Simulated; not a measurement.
Geometry relaxation, with input and output: Sc2Cu (part 1 of 2)

- system: Sc2Cu (Fm-3m, 3 atoms in the cell)
- method: DFT PBE, scalar-relativistic, plane waves, PAW, no spin polarisation

The structure was made by swapping elements on the sites of another compound; it need not be a known phase. It belongs to a series of runs on one base structure; here: fluorite type (Fm-3m, No. 225). Figures and captions count atoms from 1; the log counts them from 0 in places.

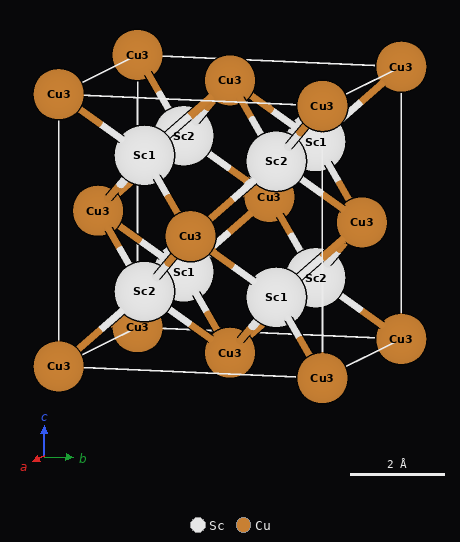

The structure as given in the input (ball-and-stick view of the cell 4 times as large as that of the calculation, set on its symmetry axes, seen slightly off an axis; atoms are numbered from 1 in the order of the input). Near neighbours in the crystal (not all of them lie inside the picture): Sc has 4 Cu at 2.54 Å; Cu has 8 Sc at 2.54 Å.

### Input file
```yaml
crystal:
  lattice:
    - [0.0, 2.9300703425, 2.9300703425]
    - [2.9300703425, 0.0, 2.9300703425]
    - [2.9300703425, 2.9300703425, 0.0]
  atoms:
    - { symbol: Sc, position: [0.25, 0.25, 0.25] }
    - { symbol: Sc, position: [0.75, 0.75, 0.75] }
    - { symbol: Cu, position: [0.0, 0.0, 0.0] }
basis:
  ecutwfc: 420
kpoints:
  mp_grid: { grid: [6, 6, 6] }
hamiltonian:
  xc: pbe
scf:
  occupations: { method: gaussian, width: 0.1 }
  lower_state_search: "off"
output:
  forces: true
  stress: true
  eigenvalues: true
relax:
  adjacent_minimum: "off"
  f_tol: 0.04
  max_steps: 70
  cell: { stress_tol: 0.4 }
```

Hardware: 1 thread of Intel Xeon (Granite Rapids), 192 GiB of memory available, shared host.

Command:
```bash
dft run input.yaml --threads 1 --pin off --max-ram 2560MiB --backend cpu --events-out ev --progress --plain --runs-dir out
```

### The program's output
```
Engine: dft, x86_64-unknown-linux-gnu
Pseudopotentials: kind: paw
Pseudopotential: Sc, paw, valence charge 11, recommended cutoff 420 eV (normal), Sc.paw
Pseudopotential: Cu, paw, valence charge 19, recommended cutoff 420 eV (normal), Cu.paw
Functional definition: PBE
  parameter kappa = 0.804
  parameter beta = 0.06672455060314922
  exchange = pbe_x(kappa = kappa, mu = beta*pi^2/3)
  correlation = pbe_c(beta = beta)
Crystal: 3 atoms, lattice volume = 50.311 Å³
Basis set: ecut = 420 eV, 941 PW (Γ), exchange–correlation on 60×60×60 points (8 copies of the dense FFT grid, shifted against one another)
Bands: 25, of which v1, the nominal top of the filled ones, is band 21 counted from 1 (20 counted from 0)
Symmetry: 48 space group operations
Space group: Fm-3m (ITA 225), of the structure as read, at distance tolerance 3.7e-5 Å
k-points: 16 of 216
Non-local potential: Sc, projectors of the file, l = 0: 3, l = 1: 2, l = 2: 3, l = 3: 1
Non-local potential: Cu, projectors of the file, l = 0: 3, l = 1: 2, l = 2: 3, l = 3: 1
PAW form: soft (Blöchl's): semilocal exchange-correlation on the pseudo side does not see the compensation charge
PAW one-centre angular grid: Sc, 590 points (default); XC on 64 Gauss nodes
PAW one-centre angular grid: Cu, 590 points (default); XC on 64 Gauss nodes
Initial density: superposition of atomic densities (neutral atoms: chi_scale 0, normalization atom), corrected by the library's trained network
Initial wavefunctions: pseudopotential atomic-orbital guess
Functional: x = pbe(κ = 0.804, μ = 0.2195149727645171), c = pbe(β = 0.06672455060314922)
SCF iter   1: F=—  HF=-10895.582386 eV  |F-HF|=—  |Δ(HF+E_count)|=         —  Δρ=7.41e-3  dr2=2.81e-2  ethr=1.77e-3  ⟨swp⟩=4.3  Hψ=1385  notcnv=0
preconditioner: auto → none  [insulator: Δε(μ)=0.106 eV  Ē_g=14.835 eV  σ=0.100 eV  W_gap=0.51  n_scr=14 (ndim 8)  ℏωp=28.2 eV  f_vac=0.000  D(μ)=2.37/eV (n_scr^D=14)  ε∞_Penn≈4.6]
SCF iter   2: F=—  HF=-10895.577236 eV  |F-HF|=—  |Δ(HF+E_count)|=   5.15e-3  Δρ=2.18e-3  dr2=1.35e-3  ethr=6.86e-5  ⟨swp⟩=2.0  Hψ=645  notcnv=0
SCF iter   3: F=—  HF=-10895.576891 eV  |F-HF|=—  |Δ(HF+E_count)|=   3.45e-4  Δρ=1.18e-3  dr2=4.78e-4  ethr=3.28e-6  ⟨swp⟩=2.0  Hψ=727  notcnv=0
SCF iter   4: F=—  HF=-10895.576864 eV  |F-HF|=—  |Δ(HF+E_count)|=   2.70e-5  Δρ=2.15e-4  dr2=1.21e-5  ethr=1.17e-6  ⟨swp⟩=2.0  Hψ=519  notcnv=0
SCF iter   5: F=—  HF=-10895.576876 eV  |F-HF|=—  |Δ(HF+E_count)|=   1.20e-5  Δρ=4.26e-5  dr2=5.36e-7  ethr=2.94e-8  ⟨swp⟩=2.1  Hψ=530  notcnv=0
SCF iter   6: F=-10895.576876 eV  HF=-10895.576876 eV  |F-HF|=5.98e-9  |Δ(HF+E_count)|=   3.73e-8  Δρ=6.25e-6  dr2=7.56e-9  ethr=2.44e-10  ⟨swp⟩=5.0  Hψ=1687  notcnv=0
SCF 1 converged in 6 iterations: F = -10895.576876 eV  dr2 = 7.56e-9
  greatest PAW one-centre occupation: 1.000 electrons in one spin orbital (limit 2), on the Cu atom at site 2 (counted from 0), in its partial waves of l = 0
relax step   1: F+E_penalty+E_count = -10895.57687612 eV  Δ(F+E_penalty+E_count) = +0.000e0 eV  max|allowed force component| = 6.785e-17 eV/Å  Δτ_max = 0.0000 Å  P = +28.126 GPa  Ω = 50.311 Å³  (6 SCF iters, dr2 threshold 1.00e-7 eV, accepted)
Crystal: 3 atoms, lattice volume = 58.034 Å³
Basis set: ecut = 420 eV, 1139 PW (Γ), exchange–correlation on 60×60×60 points (8 copies of the dense FFT grid, shifted against one another)
Initial density: handed on by an earlier stage of this run
Initial wavefunctions: those handed on with the density
SCF iter   1: F=—  HF=-10896.726120 eV  |F-HF|=—  |Δ(HF+E_count)|=         —  Δρ=5.85e-2  dr2=1.73e0  ethr=3.10e-3  ⟨swp⟩=8.1  Hψ=1830  notcnv=0
preconditioner: auto → Kerker (q_TF=auto, 2.575 Å⁻¹)  [metal: Δε(μ)=0.056 eV  Ē_g=5.000 eV  σ=0.100 eV  W_gap=0.29  n_scr=14 (ndim 8)  ℏωp=20.1 eV  f_vac=0.000  D(μ)=3.32/eV (n_scr^D=26)]
SCF iter   2: F=—  HF=-10896.719260 eV  |F-HF|=—  |Δ(HF+E_count)|=   6.86e-3  Δρ=6.87e-2  dr2=1.48e0  ethr=3.10e-3  ⟨swp⟩=2.9  Hψ=929  notcnv=0
preconditioner: auto → none  [insulator: Δε(μ)=0.108 eV  Ē_g=3.977 eV  σ=0.100 eV  W_gap=0.51  n_scr=14 (ndim 8)  ℏωp=20.1 eV  f_vac=0.000  D(μ)=2.93/eV (n_scr^D=26)  ε∞_Penn≈26.5]
SCF iter   3: F=—  HF=-10896.456640 eV  |F-HF|=—  |Δ(HF+E_count)|=   2.63e-1  Δρ=9.44e-3  dr2=1.42e-2  ethr=3.10e-3  ⟨swp⟩=2.2  Hψ=723  notcnv=0
SCF iter   4: F=—  HF=-10896.460532 eV  |F-HF|=—  |Δ(HF+E_count)|=   3.89e-3  Δρ=1.99e-2  dr2=1.78e-1  ethr=3.47e-5  ⟨swp⟩=2.7  Hψ=807  notcnv=0
SCF iter   5: F=—  HF=-10896.443865 eV  |F-HF|=—  |Δ(HF+E_count)|=   1.67e-2  Δρ=4.13e-3  dr2=9.98e-3  ethr=3.47e-5  ⟨swp⟩=2.0  Hψ=870  notcnv=0
SCF iter   6: F=—  HF=-10896.443413 eV  |F-HF|=—  |Δ(HF+E_count)|=   4.52e-4  Δρ=2.70e-3  dr2=3.21e-3  ethr=2.43e-5  ⟨swp⟩=2.0  Hψ=537  notcnv=0
SCF iter   7: F=—  HF=-10896.443082 eV  |F-HF|=—  |Δ(HF+E_count)|=   3.31e-4  Δρ=6.76e-4  dr2=1.99e-4  ethr=7.83e-6  ⟨swp⟩=2.0  Hψ=441  notcnv=0
SCF iter   8: F=—  HF=-10896.443076 eV  |F-HF|=—  |Δ(HF+E_count)|=   5.92e-6  Δρ=2.00e-4  dr2=1.71e-5  ethr=4.84e-7  ⟨swp⟩=2.0  Hψ=435  notcnv=0
SCF iter   9: F=—  HF=-10896.443074 eV  |F-HF|=—  |Δ(HF+E_count)|=   1.68e-6  Δρ=3.03e-5  dr2=4.19e-7  ethr=4.18e-8  ⟨swp⟩=2.0  Hψ=466  notcnv=0
SCF iter  10: F=-10896.443074 eV  HF=-10896.443074 eV  |F-HF|=1.56e-9  |Δ(HF+E_count)|=   3.35e-8  Δρ=2.54e-6  dr2=2.14e-9  ethr=7.32e-10  ⟨swp⟩=4.4  Hψ=1284  notcnv=0
SCF 2 converged in 10 iterations: F = -10896.443074 eV  dr2 = 2.14e-9
relax step   2: F+E_penalty+E_count = -10896.44307411 eV  Δ(F+E_penalty+E_count) = -8.662e-1 eV  max|allowed force component| = 5.397e-17 eV/Å  Δτ_max = 0.0000 Å  P = +9.723 GPa  Ω = 58.034 Å³  energy of the carried Pulay correction = -1.989e-3 eV  (10 SCF iters, dr2 threshold 3.00e-7 eV, accepted)
Crystal: 3 atoms, lattice volume = 63.142 Å³
Basis set: ecut = 420 eV, 1243 PW (Γ), exchange–correlation on 60×60×60 points (8 copies of the dense FFT grid, shifted against one another)
iter 1 solved again at ethr=1.61e-3 eV; its pass at ethr=3.10e-3 eV (dr2=6.61e-1 eV) is discarded
SCF iter   1: F=—  HF=-10896.723633 eV  |F-HF|=—  |Δ(HF+E_count)|=         —  Δρ=3.54e-2  dr2=6.75e-1  ethr=1.61e-3  ⟨swp⟩=1.0  Hψ=2162  notcnv=0
preconditioner: auto → Kerker (q_TF=auto, 2.539 Å⁻¹)  [metal: Δε(μ)=0.053 eV  Ē_g=4.402 eV  σ=0.100 eV  W_gap=0.28  n_scr=14 (ndim 8)  ℏωp=19.3 eV  f_vac=0.000  D(μ)=3.92/eV (n_scr^D=50)]
SCF iter   2: F=—  HF=-10896.753877 eV  |F-HF|=—  |Δ(HF+E_count)|=   3.02e-2  Δρ=4.55e-2  dr2=7.51e-1  ethr=1.61e-3  ⟨swp⟩=2.9  Hψ=836  notcnv=0
SCF iter   3: F=—  HF=-10896.634054 eV  |F-HF|=—  |Δ(HF+E_count)|=   1.20e-1  Δρ=8.08e-3  dr2=1.19e-2  ethr=1.61e-3  ⟨swp⟩=2.0  Hψ=707  notcnv=0
SCF iter   4: F=—  HF=-10896.638420 eV  |F-HF|=—  |Δ(HF+E_count)|=   4.37e-3  Δρ=1.68e-2  dr2=1.40e-1  ethr=2.90e-5  ⟨swp⟩=2.2  Hψ=778  notcnv=0
SCF iter   5: F=—  HF=-10896.624625 eV  |F-HF|=—  |Δ(HF+E_count)|=   1.38e-2  Δρ=1.86e-3  dr2=2.60e-3  ethr=2.90e-5  ⟨swp⟩=2.0  Hψ=690  notcnv=0
SCF iter   6: F=—  HF=-10896.624435 eV  |F-HF|=—  |Δ(HF+E_count)|=   1.90e-4  Δρ=4.48e-4  dr2=7.04e-5  ethr=6.35e-6  ⟨swp⟩=2.0  Hψ=497  notcnv=0
SCF iter   7: F=—  HF=-10896.624415 eV  |F-HF|=—  |Δ(HF+E_count)|=   1.95e-5  Δρ=1.46e-4  dr2=1.22e-5  ethr=1.72e-7  ⟨swp⟩=2.0  Hψ=496  notcnv=0
SCF iter   8: F=—  HF=-10896.624414 eV  |F-HF|=—  |Δ(HF+E_count)|=   6.25e-7  Δρ=3.82e-5  dr2=1.00e-6  ethr=2.97e-8  ⟨swp⟩=1.9  Hψ=424  notcnv=0
SCF iter   9: F=-10896.624414 eV  HF=-10896.624414 eV  |F-HF|=6.10e-9  |Δ(HF+E_count)|=   2.89e-8  Δρ=4.71e-6  dr2=1.91e-8  ethr=7.32e-10  ⟨swp⟩=4.9  Hψ=1611  notcnv=0
SCF 3 converged in 9 iterations: F = -10896.624414 eV  dr2 = 1.91e-8
relax step   3: F+E_penalty+E_count = -10896.62441445 eV  Δ(F+E_penalty+E_count) = -1.813e-1 eV  max|allowed force component| = 6.746e-17 eV/Å  Δτ_max = 0.0000 Å  P = +2.150 GPa  Ω = 63.142 Å³  energy of the carried Pulay correction = -3.156e-3 eV  (9 SCF iters, dr2 threshold 3.00e-7 eV, accepted)
Crystal: 3 atoms, lattice volume = 65.244 Å³
iter 1 solved again at ethr=2.60e-4 eV; its pass at ethr=3.10e-3 eV (dr2=1.07e-1 eV) is discarded
SCF iter   1: F=—  HF=-10896.650175 eV  |F-HF|=—  |Δ(HF+E_count)|=         —  Δρ=1.41e-2  dr2=1.09e-1  ethr=2.60e-4  ⟨swp⟩=1.0  Hψ=2097  notcnv=0
preconditioner: auto → Kerker (q_TF=auto, 2.525 Å⁻¹)  [metal: Δε(μ)=0.046 eV  Ē_g=4.040 eV  σ=0.100 eV  W_gap=0.24  n_scr=14 (ndim 8)  ℏωp=19.0 eV  f_vac=0.000  D(μ)=4.08/eV (n_scr^D=50)]
SCF iter   2: F=—  HF=-10896.638247 eV  |F-HF|=—  |Δ(HF+E_count)|=   1.19e-2  Δρ=2.48e-3  dr2=1.89e-3  ethr=2.60e-4  ⟨swp⟩=2.0  Hψ=569  notcnv=0
SCF iter   3: F=—  HF=-10896.636114 eV  |F-HF|=—  |Δ(HF+E_count)|=   2.13e-3  Δρ=2.03e-3  dr2=3.75e-3  ethr=4.60e-6  ⟨swp⟩=2.0  Hψ=827  notcnv=0
SCF iter   4: F=—  HF=-10896.635509 eV  |F-HF|=—  |Δ(HF+E_count)|=   6.05e-4  Δρ=3.74e-4  dr2=1.31e-4  ethr=4.60e-6  ⟨swp⟩=2.0  Hψ=531  notcnv=0
SCF iter   5: F=—  HF=-10896.635547 eV  |F-HF|=—  |Δ(HF+E_count)|=   3.84e-5  Δρ=1.88e-4  dr2=2.96e-5  ethr=3.20e-7  ⟨swp⟩=2.1  Hψ=634  notcnv=0
SCF iter   6: F=—  HF=-10896.635543 eV  |F-HF|=—  |Δ(HF+E_count)|=   3.94e-6  Δρ=4.46e-5  dr2=1.50e-6  ethr=7.22e-8  ⟨swp⟩=2.0  Hψ=469  notcnv=0
SCF iter   7: F=-10896.635543 eV  HF=-10896.635543 eV  |F-HF|=1.18e-8  |Δ(HF+E_count)|=   2.86e-8  Δρ=7.08e-6  dr2=2.47e-8  ethr=7.32e-10  ⟨swp⟩=5.2  Hψ=1728  notcnv=0
SCF 4 converged in 7 iterations: F = -10896.635543 eV  dr2 = 2.47e-8
relax step   4: F+E_penalty+E_count = -10896.63554341 eV  Δ(F+E_penalty+E_count) = -1.113e-2 eV  max|allowed force component| = 5.513e-17 eV/Å  Δτ_max = 0.0000 Å  P = -0.336 GPa  Ω = 65.244 Å³  energy of the carried Pulay correction = -3.608e-3 eV  (7 SCF iters, dr2 threshold 3.00e-7 eV, accepted)
Basis set: ecut = 420 eV, 1243 PW (Γ), exchange–correlation on 64×64×64 points (8 copies of the dense FFT grid, shifted against one another)
Initial wavefunctions: pseudopotential atomic-orbital guess (no wavefunctions were taken with the density)
iter 1 solved again at ethr=2.83e-7 eV; its pass at ethr=3.10e-3 eV (dr2=1.16e-4 eV) is discarded
SCF iter   1: F=—  HF=-10896.634898 eV  |F-HF|=—  |Δ(HF+E_count)|=         —  Δρ=2.45e-3  dr2=1.20e-4  ethr=2.83e-7  ⟨swp⟩=3.0  Hψ=2351  notcnv=0
preconditioner: auto → Kerker (q_TF=auto, 2.525 Å⁻¹)  [metal: Δε(μ)=0.056 eV  Ē_g=3.895 eV  σ=0.100 eV  W_gap=0.30  n_scr=14 (ndim 8)  ℏωp=19.0 eV  f_vac=0.000  D(μ)=3.98/eV (n_scr^D=50)]
SCF iter   2: F=—  HF=-10896.646688 eV  |F-HF|=—  |Δ(HF+E_count)|=   1.18e-2  Δρ=1.91e-3  dr2=8.69e-4  ethr=2.83e-7  ⟨swp⟩=2.0  Hψ=732  notcnv=0
SCF iter   3: F=—  HF=-10896.650242 eV  |F-HF|=—  |Δ(HF+E_count)|=   3.55e-3  Δρ=3.81e-4  dr2=4.69e-6  ethr=2.83e-7  ⟨swp⟩=2.0  Hψ=712  notcnv=0
SCF iter   4: F=—  HF=-10896.650549 eV  |F-HF|=—  |Δ(HF+E_count)|=   3.06e-4  Δρ=3.35e-5  dr2=4.51e-7  ethr=1.14e-8  ⟨swp⟩=2.0  Hψ=736  notcnv=0
SCF iter   5: F=—  HF=-10896.650556 eV  |F-HF|=—  |Δ(HF+E_count)|=   7.09e-6  Δρ=1.44e-5  dr2=1.37e-7  ethr=1.10e-9  ⟨swp⟩=2.0  Hψ=729  notcnv=0
SCF iter   6: F=—  HF=-10896.650556 eV  |F-HF|=—  |Δ(HF+E_count)|=   1.20e-7  Δρ=5.52e-6  dr2=3.33e-8  ethr=3.33e-10  ⟨swp⟩=2.0  Hψ=730  notcnv=0
SCF iter   7: F=—  HF=-10896.650556 eV  |F-HF|=—  |Δ(HF+E_count)|=   2.60e-9  Δρ=2.49e-6  dr2=8.33e-9  ethr=8.12e-11  ⟨swp⟩=1.1  Hψ=418  notcnv=0
SCF iter   8: F=-10896.650556 eV  HF=-10896.650556 eV  |F-HF|=2.22e-10  |Δ(HF+E_count)|=   1.81e-9  Δρ=6.59e-7  dr2=5.47e-10  ethr=4.68e-12  ⟨swp⟩=2.7  Hψ=1297  notcnv=0
SCF 5 converged in 8 iterations: F = -10896.650556 eV  dr2 = 5.47e-10
relax step   5: F+E_penalty+E_count = -10896.65055575 eV  Δ(F+E_penalty+E_count) = -1.501e-2 eV  max|allowed force component| = 8.288e-17 eV/Å  Δτ_max = 0.0000 Å  P = +0.207 GPa  Ω = 65.244 Å³  stress off target by 2.07e-1 GPa  SCF on the basis re-selected at this cell (its energy is not comparable with the rows above)  (8 SCF iters)
```

The PBE cell relaxation behind this (3 atoms in its input) took 4.4 s of wall time on one thread of Intel Xeon 6975P-C (Granite Rapids). The machine was shared, so the time is rough. The program was a development build.
